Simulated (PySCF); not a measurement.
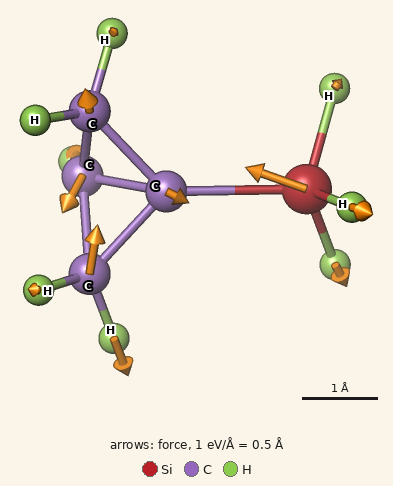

Starting geometry of C4H8Si with the computed forces as orange arrows. Style: ball-and-stick. Shown at a tilt.

The start comes from GFN2-xTB. Its atoms were then displaced at random by about 0.01 Å.

Theory: PySCF 2.14.0, density-fitted response routines, PBE0-D3(BJ)/def2-SVP geometry optimisation, gas phase. 

What follows when this structure is relaxed?

Answer. It isn't relaxed: the largest force vector, on the Si atom, is 1.77 eV/Å. The final displacements follow the starting forces only in part (cosine between the two patterns 0.39). An H atom moves most after the best rigid fit: 0.12 Å. By element the largest moves are H 0.12 Å, Si 0.07 Å, C 0.06 Å. Some distances before and after: H–Si 1.445 → 1.495 Å, C–Si 1.886 → 1.849 Å, C–H 1.061 → 1.096 Å, C–C 1.470 → 1.490 Å. Bond angles that change, for instance: C–C–H 136.8° → 130.1°, H–Si–H 111.9° → 108.2°, C–Si–H 108.9° → 112.2°. The energy falls by 14.7 kJ/mol in 9 geometry steps.

Cost: the PBE0-D3(BJ)/def2-SVP geometry optimisation behind this (13 atoms in its input) took 43 s (wall time) on one thread of Arm Neoverse V1, with a peak memory of 0.47 GiB. The host was shared with other jobs, which can slow a run.
